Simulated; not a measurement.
# Ba on Co(0001): change of the work function

How does one ordered layer of Ba (bridge site) change the work function of Co(0001), and what dipole does each adsorbate carry?

Main program and level: unnamed code; plane-wave DFT, PBE, built-in PAW, in the first sound run; inputs show where later runs differ.

**1. Set-up**

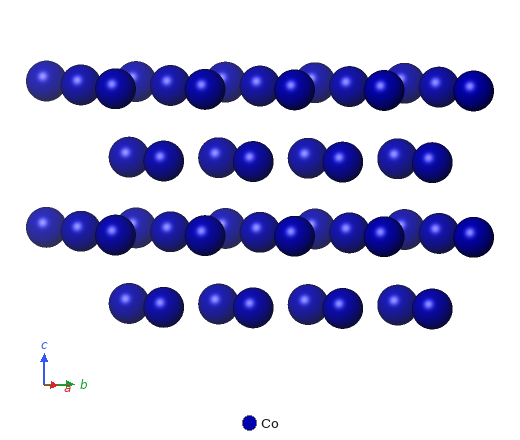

Start, viewed from the side, with the c axis up; cobalt blue. 2×4×1 cells are drawn. Some periodic images of atoms are drawn too.

The cell holds 4 atoms: 4 Co. Its edges and angles: a = 2.510 Å, b = 2.510 Å, c = 24.107 Å, α = 90.0°, β = 90.0°, γ = 60.0°. Vacuum lies along c.

**2. The clean slab**

The bare slab comes first, as the zero from which every change is counted. The two lowest layers are held at bulk places and the upper ones relax. The dipole correction removes the false field that a one-sided slab makes across the periodic vacuum, so each face gets a flat vacuum level of its own.

File input.yaml:

```yaml
crystal:
  lattice:
    - [2.51, 0.0, 0.0]
    - [1.255, 2.1737237635, 0.0]
    - [0.0, 0.0, 24.10683]
  atoms:
    - { symbol: Co, position: [0.6666666667, 0.6666666667, 0.3733381784], spin: 1.7 }
    - { symbol: Co, position: [0.0, 0.0, 0.4577793928], spin: 1.7 }
    - { symbol: Co, position: [0.6666666667, 0.6666666667, 0.5422206072], spin: 1.7 }
    - { symbol: Co, position: [0.0, 0.0, 0.6266618216], spin: 1.7 }
magnetization:
  spin_polarized: true
kpoints:
  mp_grid: { grid: [14, 14, 1] }
hamiltonian:
  xc: pbe
scf:
  occupations: { method: fermi_dirac, width: 0.1 }
  convergence: { dr2_threshold: 1.0e-08 }
efield:
  axis: 3
  dipole_correction: true
  ramp_position: 0.97
  ramp_width: 0.06
relax:
  f_tol: 0.02
  max_steps: 60
  constraints: [{ sites: [0, 1] }]
output:
  write_potential: true
  write_density: true
  volumetric_format: npy
```

The run is started by

```sh
dft run input.yaml --threads 4 --pin off --max-ram 12288MiB --backend cpu --events-out ev --progress --plain --runs-dir out
```

Numbers of over 12 decimals in the logs are rounded to 6 here.

What it wrote:

```text
Engine: dft, aarch64-unknown-linux-gnu
Pseudopotentials: kind: paw
Pseudopotential: Co, paw, valence charge 17, recommended cutoff 420 eV (normal), Co.paw
Functional definition: PBE
  parameter kappa = 0.804
  parameter beta = 0.066725
  exchange = pbe_x(kappa = kappa, mu = beta*pi^2/3)
  correlation = pbe_c(beta = beta)
Crystal: 4 atoms, lattice volume = 131.528 Å³
Basis set: ecut = 420 eV, 2559 PW (Γ), exchange–correlation on 36×36×324 points (8 copies of the dense FFT grid, shifted against one another)
Bands: 45, of which v1, the nominal top of the filled ones, is band 34 counted from 1 (33 counted from 0)
Symmetry: 6 space group operations
k-points: 24 of 196 (time reversal used)
Non-local potential: Co, projectors of the file, l = 0: 3, l = 1: 2, l = 2: 3, l = 3: 1
PAW form: soft (Blöchl's): semilocal exchange-correlation on the pseudo side does not see the compensation charge
PAW one-centre angular grid: Co, 590 points (default); XC on 64 Gauss nodes
Initial density: superposition of atomic densities (neutral atoms: chi_scale 0, normalization atom)
Starting moments: Σ|m| = 6.8 μB on 4 of 4 sites
Initial wavefunctions: pseudopotential atomic-orbital guess
Functional: x = pbe(κ = 0.804, μ = 0.219515), c = pbe(β = 0.066725)
SCF iter   1: F=—  HF=-20501.301654 eV  |F-HF|=—  |Δ(HF+E_count)|=         —  Δρ=4.96e-2 (↑1.05e-2 ↓4.96e-2)  dr2=5.46e0  dr2_m=7.33e-1  M=6.868 μB ∫|m|=7.073 μB  β_m=1.00  ethr=3.10e-3  p=0.000 e·Å  D=5.04e-13 V/Å  ΔV_dip=-0.00 eV  dr2_dipole=9.13e-8  V_vac-E_F(+/−)=7.43/7.43 eV  ⟨swp⟩=11.7  Hψ=11324  notcnv=0  defer=18
Mixer restart at iter 1: flushing history
efield: sawtooth ramp at fractional position 0.9700 (set: `efield.ramp_position`, or a place that a band, a saddle search or an elastic batch's reference lends), width 0.0600; the density the first Hamiltonian is built on has a dipole p = 0.000 e·Å; the dipole correction subtracts the counter field D = 5.04e-13 V/Å, which shifts the + side's vacuum level by -0.00 eV against the − side's; the planar-averaged density in the ramp window peaks in size at 9.3e-6 e/Å³
preconditioner: auto → LDOS  [metal: Δε(μ)=0.016 eV  Ē_g=6.897 eV  σ=0.100 eV  W_gap=0.04  n_scr=18 (ndim 8)  ℏωp=19.4 eV  f_vac=0.597  D(μ)=4.52/eV (n_scr^D=18)]
spin=Collinear: LDOS preconditioning applied to the charge; magnetization (m = ρ↑ − ρ↓) channel mixes plain (no charge-response kernel on spin).
SCF iter   2: F=—  HF=-20500.655876 eV  |F-HF|=—  |Δ(HF+E_count)|=   6.46e-1  Δρ=1.22e-2 (↑1.22e-2 ↓7.38e-3)  dr2=4.59e-1  dr2_m=7.10e-2  M=6.883 μB ∫|m|=7.353 μB  β_m=0.34  ethr=3.10e-3  p=-0.000 e·Å  D=-1.63e-5 V/Å  ΔV_dip=0.00 eV  dr2_dipole=1.11e-8  V_vac-E_F(+/−)=6.49/6.49 eV  ⟨swp⟩=2.8  Hψ=3897  notcnv=0  defer=52
density mixer auto → msr1: a metal under ldos (density of states about μ 3.21 of a free-electron gas's, 18 screened modes)
SCF iter   3: F=—  HF=-20501.971551 eV  |F-HF|=—  |Δ(HF+E_count)|=    1.32e0  Δρ=4.67e-3 (↑4.67e-3 ↓4.44e-3)  dr2=8.61e-2  dr2_m=1.49e-2  M=6.885 μB ∫|m|=7.435 μB  β_m=0.48  ethr=6.75e-4  p=-0.000 e·Å  D=-1.71e-5 V/Å  ΔV_dip=0.00 eV  dr2_dipole=5.02e-9  V_vac-E_F(+/−)=5.88/5.88 eV  ⟨swp⟩=3.0  Hψ=3741  notcnv=0  defer=51
SCF iter   4: F=—  HF=-20502.967191 eV  |F-HF|=—  |Δ(HF+E_count)|=         —  Δρ=4.94e-3 (↑4.94e-3 ↓2.72e-3)  dr2=4.38e-2  dr2_m=6.00e-3  M=6.911 μB ∫|m|=7.579 μB  β_m=0.48  ethr=1.27e-4  p=-0.000 e·Å  D=-1.96e-7 V/Å  ΔV_dip=0.00 eV  dr2_dipole=1.53e-8  V_vac-E_F(+/−)=5.25/5.25 eV  ⟨swp⟩=3.2  Hψ=4762  notcnv=0  defer=53
SCF iter   5: F=—  HF=-20503.129318 eV  |F-HF|=—  |Δ(HF+E_count)|=   1.62e-1  Δρ=2.40e-3 (↑1.64e-3 ↓2.40e-3)  dr2=1.32e-2  dr2_m=1.29e-3  M=6.846 μB ∫|m|=7.537 μB  β_m=0.67  ethr=6.44e-5  p=-0.000 e·Å  D=-4.36e-6 V/Å  ΔV_dip=0.00 eV  dr2_dipole=4.58e-10  V_vac-E_F(+/−)=5.09/5.09 eV  ⟨swp⟩=2.3  Hψ=3991  notcnv=0  defer=62
SCF iter   6: F=—  HF=-20503.158768 eV  |F-HF|=—  |Δ(HF+E_count)|=   2.95e-2  Δρ=9.35e-4 (↑7.53e-4 ↓9.35e-4)  dr2=2.47e-3  dr2_m=1.20e-4  M=6.815 μB ∫|m|=7.517 μB  β_m=0.82  ethr=1.94e-5  p=0.000 e·Å  D=1.06e-6 V/Å  ΔV_dip=-0.00 eV  dr2_dipole=6.14e-9  V_vac-E_F(+/−)=5.03/5.03 eV  ⟨swp⟩=2.2  Hψ=3795  notcnv=0  defer=62
SCF iter   7: F=—  HF=-20503.161773 eV  |F-HF|=—  |Δ(HF+E_count)|=   3.00e-3  Δρ=5.24e-4 (↑5.24e-4 ↓4.70e-4)  dr2=9.86e-4  dr2_m=1.08e-5  M=6.800 μB ∫|m|=7.510 μB  β_m=0.72  ethr=3.63e-6  p=-0.000 e·Å  D=-7.12e-6 V/Å  ΔV_dip=0.00 eV  dr2_dipole=4.31e-8  V_vac-E_F(+/−)=5.00/5.00 eV  ⟨swp⟩=2.5  Hψ=4216  notcnv=0  defer=64
SCF iter   8: F=—  HF=-20503.161721 eV  |F-HF|=—  |Δ(HF+E_count)|=   5.22e-5  Δρ=1.95e-4 (↑1.19e-4 ↓1.95e-4)  dr2=6.26e-5  dr2_m=5.90e-6  M=6.798 μB ∫|m|=7.512 μB  β_m=0.69  ethr=1.45e-6  p=0.000 e·Å  D=1.87e-6 V/Å  ΔV_dip=-0.00 eV  dr2_dipole=2.11e-9  V_vac-E_F(+/−)=4.99/4.99 eV  ⟨swp⟩=2.6  Hψ=4109  notcnv=0  defer=65
SCF iter   9: F=—  HF=-20503.161728 eV  |F-HF|=—  |Δ(HF+E_count)|=   7.30e-6  Δρ=4.50e-5 (↑3.21e-5 ↓4.50e-5)  dr2=6.00e-6  dr2_m=5.14e-7  M=6.797 μB ∫|m|=7.513 μB  β_m=0.68  ethr=9.20e-8  p=-0.000 e·Å  D=-8.10e-7 V/Å  ΔV_dip=0.00 eV  dr2_dipole=2.22e-9  V_vac-E_F(+/−)=4.98/4.98 eV  ⟨swp⟩=2.3  Hψ=3197  notcnv=0  defer=65
SCF iter  10: F=—  HF=-20503.161731 eV  |F-HF|=—  |Δ(HF+E_count)|=   2.72e-6  Δρ=1.32e-5 (↑1.16e-5 ↓1.32e-5)  dr2=1.97e-7  dr2_m=1.34e-7  M=6.797 μB ∫|m|=7.513 μB  β_m=0.75  ethr=8.82e-9  p=0.000 e·Å  D=8.29e-7 V/Å  ΔV_dip=-0.00 eV  dr2_dipole=4.14e-11  V_vac-E_F(+/−)=4.98/4.98 eV  ⟨swp⟩=2.4  Hψ=3732  notcnv=0  defer=65
SCF iter  11: F=—  HF=-20503.161731 eV  |F-HF|=—  |Δ(HF+E_count)|=   3.92e-7  Δρ=1.31e-5 (↑4.19e-6 ↓1.31e-5)  dr2=1.86e-7  dr2_m=4.98e-8  M=6.796 μB ∫|m|=7.513 μB  β_m=0.85  ethr=2.89e-10  p=-0.000 e·Å  D=-1.87e-6 V/Å  ΔV_dip=0.00 eV  dr2_dipole=3.55e-9  V_vac-E_F(+/−)=4.98/4.98 eV  ⟨swp⟩=3.0  Hψ=4464  notcnv=0  defer=65
SCF iter  12: F=—  HF=-20503.161731 eV  |F-HF|=—  |Δ(HF+E_count)|=   5.80e-8  Δρ=7.08e-6 (↑4.47e-6 ↓7.08e-6)  dr2=1.24e-7  dr2_m=1.15e-8  M=6.796 μB ∫|m|=7.513 μB  β_m=0.76  ethr=2.73e-10  p=0.000 e·Å  D=3.40e-6 V/Å  ΔV_dip=-0.00 eV  dr2_dipole=1.53e-8  V_vac-E_F(+/−)=4.98/4.98 eV  ⟨swp⟩=2.0  Hψ=3014  notcnv=0  defer=65
SCF iter  13: F=—  HF=-20503.161731 eV  |F-HF|=—  |Δ(HF+E_count)|=   2.41e-8  Δρ=2.29e-6 (↑2.29e-6 ↓2.01e-6)  dr2=1.55e-8  dr2_m=2.05e-9  M=6.796 μB ∫|m|=7.513 μB  β_m=0.68  ethr=1.82e-10  p=-0.000 e·Å  D=-1.36e-6 V/Å  ΔV_dip=0.00 eV  dr2_dipole=1.23e-9  V_vac-E_F(+/−)=4.98/4.98 eV  ⟨swp⟩=2.1  Hψ=3182  notcnv=0  defer=65
[...]
preconditioner: auto → LDOS  [metal: Δε(μ)=0.064 eV  Ē_g=6.722 eV  σ=0.100 eV  W_gap=0.16  n_scr=12 (ndim 8)  ℏωp=19.4 eV  f_vac=0.612  D(μ)=3.70/eV (n_scr^D=16)]
spin=Collinear: LDOS preconditioning applied to the charge; magnetization (m = ρ↑ − ρ↓) channel mixes plain (no charge-response kernel on spin).
SCF iter   2: F=—  HF=-20503.184989 eV  |F-HF|=—  |Δ(HF+E_count)|=   8.97e-5  Δρ=1.22e-4 (↑1.22e-4 ↓1.20e-4)  dr2=2.99e-4  dr2_m=1.19e-6  M=6.772 μB ∫|m|=7.474 μB  β_m=0.31  ethr=1.39e-6  p=0.002 e·Å  D=2.51e-3 V/Å  ΔV_dip=-0.06 eV  dr2_dipole=1.15e-4  V_vac-E_F(+/−)=4.94/5.00 eV  ⟨swp⟩=2.1  Hψ=3197  notcnv=0  defer=79
density mixer auto → msr1: a metal under ldos (density of states about μ 2.81 of a free-electron gas's, 18 screened modes)
SCF iter   3: F=—  HF=-20503.184989 eV  |F-HF|=—  |Δ(HF+E_count)|=   3.73e-8  Δρ=1.23e-4 (↑1.23e-4 ↓6.41e-5)  dr2=7.86e-5  dr2_m=5.03e-6  M=6.772 μB ∫|m|=7.474 μB  β_m=0.43  ethr=4.39e-7  p=0.002 e·Å  D=2.39e-3 V/Å  ΔV_dip=-0.06 eV  dr2_dipole=2.54e-5  V_vac-E_F(+/−)=4.94/4.99 eV  ⟨swp⟩=1.6  Hψ=2360  notcnv=0  defer=79
SCF iter   4: F=—  HF=-20503.185003 eV  |F-HF|=—  |Δ(HF+E_count)|=   1.40e-5  Δρ=5.55e-5 (↑5.01e-5 ↓5.55e-5)  dr2=2.16e-5  dr2_m=2.47e-6  M=6.773 μB ∫|m|=7.475 μB  β_m=0.50  ethr=1.16e-7  p=0.002 e·Å  D=2.44e-3 V/Å  ΔV_dip=-0.06 eV  dr2_dipole=6.13e-6  V_vac-E_F(+/−)=4.93/4.99 eV  ⟨swp⟩=1.9  Hψ=2642  notcnv=0  defer=79
SCF iter   5: F=—  HF=-20503.185011 eV  |F-HF|=—  |Δ(HF+E_count)|=   8.64e-6  Δρ=5.18e-5 (↑5.18e-5 ↓3.22e-5)  dr2=9.21e-7  dr2_m=2.00e-6  M=6.773 μB ∫|m|=7.476 μB  β_m=0.64  ethr=3.18e-8  p=0.002 e·Å  D=2.48e-3 V/Å  ΔV_dip=-0.06 eV  dr2_dipole=2.20e-7  V_vac-E_F(+/−)=4.93/4.99 eV  ⟨swp⟩=2.0  Hψ=3042  notcnv=0  defer=79
SCF iter   6: F=—  HF=-20503.185015 eV  |F-HF|=—  |Δ(HF+E_count)|=   3.55e-6  Δρ=2.48e-5 (↑2.48e-5 ↓7.63e-6)  dr2=7.39e-7  dr2_m=1.74e-7  M=6.774 μB ∫|m|=7.476 μB  β_m=0.62  ethr=1.35e-9  p=0.002 e·Å  D=2.51e-3 V/Å  ΔV_dip=-0.06 eV  dr2_dipole=1.45e-8  V_vac-E_F(+/−)=4.93/4.99 eV  ⟨swp⟩=2.9  Hψ=4245  notcnv=0  defer=79
SCF iter   7: F=—  HF=-20503.185015 eV  |F-HF|=—  |Δ(HF+E_count)|=   1.94e-7  Δρ=8.76e-6 (↑7.69e-6 ↓8.76e-6)  dr2=3.09e-7  dr2_m=2.25e-8  M=6.774 μB ∫|m|=7.476 μB  β_m=0.56  ethr=1.09e-9  p=0.002 e·Å  D=2.51e-3 V/Å  ΔV_dip=-0.06 eV  dr2_dipole=6.05e-8  V_vac-E_F(+/−)=4.93/4.99 eV  ⟨swp⟩=2.1  Hψ=3789  notcnv=0  defer=79
SCF iter   8: F=—  HF=-20503.185015 eV  |F-HF|=—  |Δ(HF+E_count)|=   5.30e-8  Δρ=3.59e-6 (↑3.59e-6 ↓2.00e-6)  dr2=1.11e-8  dr2_m=8.54e-9  M=6.774 μB ∫|m|=7.476 μB  β_m=0.67  ethr=4.54e-10  p=0.002 e·Å  D=2.51e-3 V/Å  ΔV_dip=-0.06 eV  dr2_dipole=7.27e-10  V_vac-E_F(+/−)=4.93/4.99 eV  ⟨swp⟩=2.6  Hψ=3582  notcnv=0  defer=79
SCF iter   9: F=—  HF=-20503.185015 eV  |F-HF|=—  |Δ(HF+E_count)|=   3.39e-8  Δρ=1.91e-6 (↑1.79e-6 ↓1.91e-6)  dr2=1.43e-8  dr2_m=1.35e-9  M=6.774 μB ∫|m|=7.476 μB  β_m=0.54  ethr=1.64e-11  p=0.002 e·Å  D=2.51e-3 V/Å  ΔV_dip=-0.06 eV  dr2_dipole=2.56e-11  V_vac-E_F(+/−)=4.93/4.99 eV  ⟨swp⟩=2.7  Hψ=4088  notcnv=0  defer=79
SCF iter  10: F=—  HF=-20503.185015 eV  |F-HF|=—  |Δ(HF+E_count)|=   4.11e-9  Δρ=6.90e-7 (↑6.90e-7 ↓5.72e-7)  dr2=3.20e-10  dr2_m=3.22e-10  M=6.774 μB ∫|m|=7.476 μB  β_m=0.63  ethr=1.64e-11  p=0.002 e·Å  D=2.51e-3 V/Å  ΔV_dip=-0.06 eV  dr2_dipole=5.19e-12  V_vac-E_F(+/−)=4.93/4.99 eV  ⟨swp⟩=2.1  Hψ=3506  notcnv=0  defer=79
SCF iter  11: F=-20503.185015 eV  HF=-20503.185015 eV  |F-HF|=5.41e-9  |Δ(HF+E_count)|=   5.89e-9  Δρ=8.11e-7 (↑4.94e-7 ↓8.11e-7)  dr2=5.18e-9  dr2_m=1.31e-10  M=6.774 μB ∫|m|=7.476 μB  ethr=1.00e-12  p=0.002 e·Å  D=2.51e-3 V/Å  ΔV_dip=-0.06 eV  dr2_dipole=1.46e-9  V_vac-E_F(+/−)=4.93/4.99 eV  ⟨swp⟩=6.3  Hψ=12698  notcnv=0
SCF 4 converged in 11 iterations: F = -20503.185015 eV  dr2 = 5.18e-9
relax step   4: F+E_penalty+E_count = -20503.18501476 eV  Δ(F+E_penalty+E_count) = -2.550e-4 eV  max|allowed force component| = 6.112e-3 eV/Å  Δτ_max = 0.0078 Å  (11 SCF iters, accepted)
NSCF: frozen V_eff on 24 k-points
the band table was solved once a step of the walk had ended and its energy, with any forces and stress, was formed, with the checks that follow a solve (11863 applications of the Hamiltonian). They found nothing against the state; the energy, forces and stress were not computed again (output.eigenvalues in the input reference)
WARN: The output density's exchange-correlation potential varies sharply where the density is thin. Do not read a vacuum level from v_tot or v_xc, or from such a field of the output density. On a cell that repeats whose density bears no net charge and no dipole along the vacuum's axis use v_es (v_loc + v_h of the components); under efield.dipole_correction with no amplitude use v_es + v_field, which holds any externa [...]
SCF converged after 11 iterations
Magnetization: 6.7737 μB (37.3869 up, 30.6131 down)
Absolute magnetization: 7.4788 μB (∫|ρ↑−ρ↓|, with the PAW one-centre terms)
Spin contamination: 0.1479 ħ² per cell (⟨S²⟩ above its minimum at these occupations)
Per-site moments (μB) at R_I (Å): [(1.806746, 1.030734), (1.746841, 1.030734), (1.732019, 1.000957), (1.780767, 1.000957)]
Free energy (F): -20503.185015 eV
Harris-Foulkes:  -20503.185015 eV  (|F-HF|=5.41e-9)
Internal energy: -20503.056442 eV  (E = F + TS)
E sigma→0 (E₀):  -20503.120729 eV
Entropy (-TS):   -0.128572 eV (-32.143 meV/atom)
Fermi energy:    2.952847 eV
Dipole field:    D = 0.002571 V/Å  (p = 0.001869 e·Å, saw-weighted, corrected)
Work function:   Φ+ = 4.9295 eV   Φ− = 4.9915 eV
Levels:          The Fermi level and band energies are counted from a zero that moves with the ramp; work functions are not
--- Per-component energies (eV) ---
  E_band       = -2041.884010
  E_kinetic    = 1808.885662
  E_local      = -151295.520255  (includes V_loc(G=0)·N_el)
  E_nonlocal   = 1821.401994
  E_hartree    = 74199.137607
  E_xc         = -632.266264
  E_vxc        = -815.559017  (∫ρ·V_xc dr)
  E_paw        = -6063.666949  (= ΣΔE_a)
  E_vpaw       = -1959.374116  (= ΣTr[D̂ρ^β])
  E_aug_tail   = 0.000301  (compensation charges beyond the density's cutoff)
  E_efield     = 0.000002  (sawtooth field / dipole correction)
  E_vefield    = 0.002948  (∫n·V_field dr)
  E_ewald      = 59658.971460
  E_smearing   = -0.128572  (= −TS)
  E_closure    = 0.000000  (closes the sum)
  Σ components = -20503.185015   (vs F -20503.185015, Δ=0.00e0)
--- Forces (eV/Å), atoms counted from 1 ---
  atom   1  Co     0.00000000     0.00000000     0.49639000
  atom   2  Co    -0.00000000     0.00000000    -0.49476599
  atom   3  Co    -0.00000000     0.00000000     0.00447110
  atom   4  Co     0.00000000    -0.00000000    -0.00611200
  max |Σ_I F_I| component: 1.69e-5 eV/Å
--- Band table (eV; the first three rows and the last of 48) ---
  k-point 0 ↑: bands = [... 30 lower, 0.6085, 1.1345, 1.1345, 1.5275, 1.5275, 1.8880, 1.8880, 2.0261, ... 7 higher]
  k-point 1 ↑: bands = [... 30 lower, 0.6754, 1.0700, 1.1111, 1.4478, 1.5110, 1.5771, 1.7882, 1.8878, ... 7 higher]
  k-point 2 ↑: bands = [... 30 lower, 0.8513, 0.8617, 1.1005, 1.1098, 1.4364, 1.4794, 1.8850, 1.9938, ... 7 higher]
  k-point 23 ↓: bands = [... 30 lower, 3.1175, 3.6966, 3.7526, 3.7979, 3.9285, 3.9879, 7.8890, 8.4576, ... 7 higher]
--- Relaxed structure (4 steps of the walk, 4 accepted, 0 SCFs on fresh bases) ---
  F+E_penalty+E_count = -20503.18501476 eV   max|allowed force component| = 6.112e-3 eV/Å
  atoms:
    - { symbol: Co, position: [0.666667, 0.666667, 0.373338] }
    - { symbol: Co, position: [0.0, 0.0, 0.4577793928] }
    - { symbol: Co, position: [0.666667, 0.666667, 0.542676] }
    - { symbol: Co, position: [-3.999953901570421e-18, 0, 0.623413] }
```

Elapsed: 44 s, on 4 threads of Arm Neoverse V1, shared host; peak memory 0.55 GiB.

Relaxation path:

| step | energy less that of the first step (eV) | largest force component (eV/Å) |
| --- | --- | --- |
| 1 | 0.0000 | 0.4824 |
| 2 | -0.0152 | 0.3175 |
| 3 | -0.0230 | 0.0621 |
| 4 | -0.0233 | 0.0061 |

The run keeps the 6 symmetry operations that it works with, so distortions that break them were not tested.

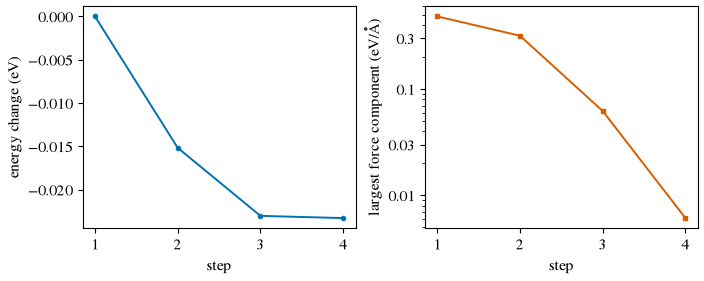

Energy and largest force along the relaxation.

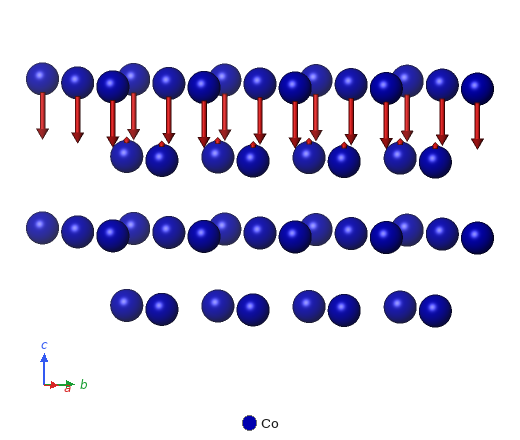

Displacements in the relaxation, exaggerated; the longest in the cell stands for 0.08 Å. 2×4×1 cells are drawn. Some periodic images of atoms are drawn too.

The atoms that moved most (Å):

| atom | dx | dy | dz | length |
| --- | --- | --- | --- | --- |
| Co4 | 0.000 | 0.000 | -0.078 | 0.078 |
| Co3 | 0.000 | 0.000 | 0.011 | 0.011 |

Final coordinates:

```xyz
4
Lattice="2.5100 0.0000 0.0000 1.2550 2.1737 0.0000 0.0000 0.0000 24.1068" Properties=species:S:1:pos:R:3
Co    2.5100    1.4491    9.0000
Co    0.0000    0.0000   11.0356
Co    2.5100    1.4491   13.0822
Co    0.0000    0.0000   15.0285
```

Numbers from this step:

* energy at zero smearing: -20503.1207 eV
* total moment: 6.774 μB
* site moments: 1.807, 1.747, 1.732, 1.781 μB
* work function, upper face: 4.929 eV
* work function, lower face: 4.991 eV
* dipole along the normal: 0.001869 e·Å
* step between the vacuum levels: -0.06197 eV

Running mean over 2.03561 Å of the planar mean; the ramp of the sawtooth is left out. Electron's electrostatic potential energy less the Fermi level against z:

| z (Å) | electron's electrostatic potential energy less the Fermi level (eV) |
| --- | --- |
| 3 | 4.99 |
| 4 | 4.99 |
| 5 | 4.99 |
| 6 | 4.93 |
| 7 | 4.21 |
| 8 | -3.45 |
| 9 | -10.3 |
| 10 | -10.5 |
| 11 | -10.6 |
| 12 | -10.4 |
| 13 | -10.6 |
| 14 | -11.5 |
| 15 | -10.4 |
| 16 | -3.82 |
| 17 | 4.09 |
| 18 | 4.86 |
| 19 | 4.92 |
| 20 | 4.93 |
| 21 | 4.93 |

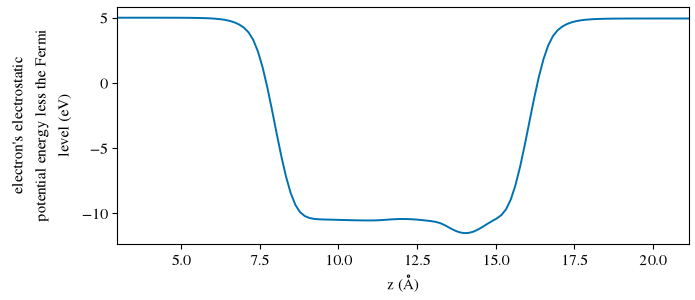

Electron's electrostatic potential energy less the Fermi level against z.

Site moment by atom:

| atom | site moment (μB) |
| --- | --- |
| Co1 | 1.81 |
| Co2 | 1.75 |
| Co3 | 1.73 |
| Co4 | 1.78 |

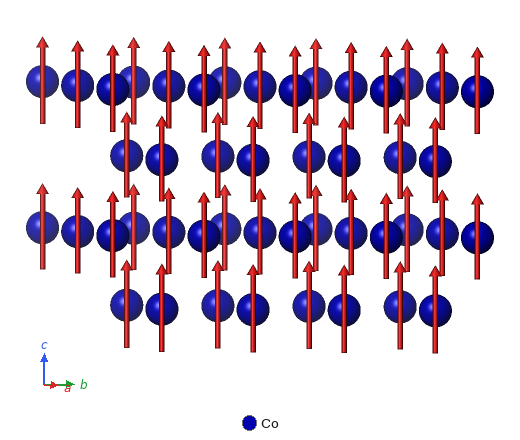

Site moment as arrows, the longest 1.81 μB. Up and down stand for the sign. Arrows give size and sign along the axis of quantisation, drawn up and down the page. 2×4×1 cells are drawn. Some periodic images of atoms are drawn too.

The relaxation took 4 steps and lowered the energy by 0.023 eV; the largest force on the free atoms ends at 0.0061 eV/Å.

The work function of the upper face is 4.93 eV.

(Part 1 of 5 ends here.)

[Logs are printed without paths, hosts, clocks, repeated set-up lines and the standing remarks that a program may print on its own settings, such as how far it seeks lower states.]

[Hosts, paths, dates, database ids (printed as entryN), source tags and the programs' standing remarks are cut or masked in the printed files.]

[Maps of the electrostatic potential energy from the program leave out the sawtooth potential of an applied field or a dipole correction, so their vacuum need not be flat; planar profiles and work functions include it.]
